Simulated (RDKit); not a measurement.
# OF2 (oxygen difluoride) at 3 levels

We compute a comparison of 3 runs (MMFF94, UFF, extended Hückel) of OF2 (oxygen difluoride). The job is set up through a Python script.

Program for the calculation: RDKit 2026.09.1.

1 further run of the same task is left out (set aside as unsound or not needed).

## Step 1: The structure to begin with

The species is OF2 (3 atoms), meant as a singlet with charge 0. SMILES: `FOF`. The shape is that of a GFN2-xTB optimisation.

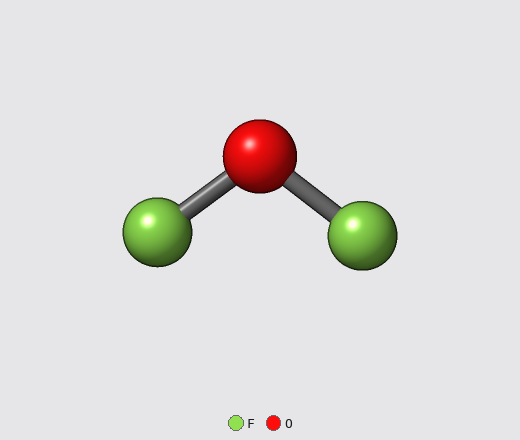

Viewed from a chosen angle; fluorine green, oxygen red.

## Step 2: The energy at MMFF94 (run 1)

Input file mol.sdf:

```

     RDKit          3D

  3  2  0  0  0  0  0  0  0  0999 V2000
    0.9562   -0.3305    0.4909 F   0  0  0  0  0  0  0  0  0  0  0  0
    0.0007    0.5449    0.0601 O   0  0  0  0  0  0  0  0  0  0  0  0
   -0.9569   -0.2144   -0.5510 F   0  0  0  0  0  0  0  0  0  0  0  0
  2  1  1  0
  3  2  1  0
M  END
$$$$
```

Input file run.py:

```python
# MMFF94 energy with RDKit
import json
import numpy as np
from rdkit import Chem
from rdkit.Chem import AllChem

mol = Chem.MolFromMolFile("mol.sdf", removeHs=False)
symbols = [a.GetSymbol() for a in mol.GetAtoms()]
start = mol.GetConformer().GetPositions().copy()

props = AllChem.MMFFGetMoleculeProperties(mol, mmffVariant="MMFF94")
ff = AllChem.MMFFGetMoleculeForceField(mol, props)
e = ff.CalcEnergy()
g = np.array(ff.CalcGrad()).reshape(-1, 3)
print(f"MMFF94 energy {e:.5f} kcal/mol, gradient norm {np.linalg.norm(g):.4f} kcal/mol/angstrom")
print("atom  type  charge   gradient")
for i, a in enumerate(symbols):
    print(f"{a:<2}{i + 1:<3} {props.GetMMFFAtomType(i):4d} {props.GetMMFFPartialCharge(i):8.4f}  " + " ".join(f"{c:9.4f}" for c in g[i]))
names = ["Bond", "Angle", "StretchBend", "Oop", "Torsion", "VdW", "Ele"]
terms = []
for name in names:
    for other in names:
        getattr(props, f"SetMMFF{other}Term")(other == name)
    terms.append(AllChem.MMFFGetMoleculeForceField(mol, props).CalcEnergy())
    print(f"{name:<12} {terms[-1]:11.5f} kcal/mol")
json.dump(dict(symbols=symbols, start=start.tolist(), energy=e, gradient=g.tolist(), charges_other=[props.GetMMFFPartialCharge(i) for i in range(len(symbols))], atom_types=[str(props.GetMMFFAtomType(i)) for i in range(len(symbols))], energy_term_names=names, energy_terms=terms), open("results.json", "w"))
```

Started as:

```sh
$ python run.py
```

Log:

```text
MMFF94 energy 3.03000 kcal/mol, gradient norm 69.5146 kcal/mol/angstrom
atom  type  charge   gradient
F 1     11  -0.0740   -39.9922   13.5316  -20.5634
O 2      6   0.1480     0.4650  -21.8163   -2.1345
F 3     11  -0.0740    39.5272    8.2846   22.6978
Bond             1.89571 kcal/mol
Angle            0.79766 kcal/mol
StretchBend      0.33663 kcal/mol
Oop              0.00000 kcal/mol
Torsion          0.00000 kcal/mol
VdW              0.00000 kcal/mol
Ele              0.00000 kcal/mol
```

It took 0.16 s on 1 thread of AMD EPYC 9R45 (Zen 5), shared host.

## Step 3: A single-point energy at UFF (run 2)

mol.sdf is that of step 2.

Input file run.py:

```python
# UFF energy with RDKit
import json
import numpy as np
from rdkit import Chem
from rdkit.Chem import AllChem

molecule = Chem.MolFromMolFile("mol.sdf", removeHs=False)
symbols = [a.GetSymbol() for a in molecule.GetAtoms()]
start = molecule.GetConformer().GetPositions().copy()

ff = AllChem.UFFGetMoleculeForceField(molecule)
e = ff.CalcEnergy()
g = np.array(ff.CalcGrad()).reshape(-1, 3)
print(f"UFF energy {e:.5f} kcal/mol, gradient norm {np.linalg.norm(g):.4f} kcal/mol/angstrom")
json.dump(dict(symbols=symbols, start=start.tolist(), energy=e, gradient=g.tolist()), open("results.json", "w"))
```

Started as:

```sh
$ python run.py
```

Log:

```text
UFF energy 2.31019 kcal/mol, gradient norm 88.4028 kcal/mol/angstrom
```

It took 0.16 s on 1 thread of AMD EPYC 9R45 (Zen 5), shared host.

## Step 4: The charge distribution at extended Hückel (run 3)

Input file mol.xyz:

```xyz
3

F      0.956190    -0.330530     0.490900
O      0.000730     0.544900     0.060070
F     -0.956920    -0.214370    -0.550970
```

Input file job.py:

```python
# eht eht with RDKit
import json
import numpy as np
from rdkit import Chem
from rdkit.Chem import AllChem
from rdkit.Chem import rdDetermineBonds
from rdkit.Chem import rdEHTTools

molecule = Chem.MolFromXYZFile("mol.xyz")
symbols = [a.GetSymbol() for a in molecule.GetAtoms()]
start = molecule.GetConformer().GetPositions().copy()

ok, res = rdEHTTools.RunMol(molecule, keepOverlapAndHamiltonianMatrices=True)
if not ok:
    raise RuntimeError("the extended Hueckel run failed")
eps = np.array(res.GetOrbitalEnergies())
nel = res.numElectrons
homo = (nel + 1) // 2 - 1
print(f"{res.numOrbitals} orbitals, {nel} valence electrons, sum of one-electron energies {res.totalEnergy:.4f} eV")
for i in range(max(0, homo - 3), min(len(eps), homo + 4)):
    print(f"{i + 1:4d} {eps[i]:10.4f} eV", "(HOMO)" if i == homo else "(LUMO)" if i == homo + 1 else "")
q = np.array(res.GetAtomicCharges())
print("Mulliken charges:", " ".join(f"{a}{i + 1}={c:+.3f}" for i, (a, c) in enumerate(zip(symbols, q))))
op = res.GetReducedOverlapPopulationMatrix()
pairs = [(k, i, op[i * (i + 1) // 2 + k]) for i in range(len(symbols)) for k in range(i) if abs(op[i * (i + 1) // 2 + k]) > 0.1]
print("reduced overlap populations above 0.1")
for k, i, p in pairs:
    print(f"  {symbols[k]}{k + 1}-{symbols[i]}{i + 1} {p:7.3f}")
json.dump(dict(symbols=symbols, start=start.tolist(), energy=res.totalEnergy * 23.060548, homo=eps[homo], lumo=eps[homo + 1] if homo + 1 < len(eps) else None, orbital_energies=eps.round(4).tolist(), charges_mulliken=q.tolist(), bond_orders=[[k + 1, i + 1, round(p, 4)] for k, i, p in pairs], nel=nel), open("results.json", "w"))
```

Started as:

```sh
$ python job.py
```

Log:

```text
12 orbitals, 20 valence electrons, sum of one-electron energies -468.0646 eV
   7   -18.0269 eV
   8   -17.7584 eV
   9   -16.2817 eV
  10   -14.0252 eV (HOMO)
  11    -6.4107 eV (LUMO)
  12    -4.8133 eV
Mulliken charges: F1=-0.350 O2=+0.701 F3=-0.351
reduced overlap populations above 0.1
  F1-O2   0.367
  O2-F3   0.366
```

It took 0.16 s on 1 thread of AMD EPYC 9R45 (Zen 5), shared host.

Atomic charges (e):

```tsv
atom	Mulliken
F1	-0.350
O2	+0.701
F3	-0.351
```

## Step 5: All runs side by side

```tsv
run	level	task	energy (Eh)	largest force (eV/Å)	wall time
1	MMFF94	energy	0.004829	2.036	0.16 s
2	UFF	energy	0.003682	2.244	0.16 s
3	extended Hückel	properties	-17.201054	–	0.16 s
```

## Step 6: Outcome

```
                      quantity         value
run 3: sum of orbital energies  -17.20105 Eh
            run 3: HOMO energy     -14.03 eV
            run 3: LUMO energy      -6.41 eV
          run 3: HOMO–LUMO gap       7.61 eV
```

Force-field and semi-empirical energies have zeros of their own, so their totals don't compare. All runs together took 0.48 s, the longest 0.16 s.
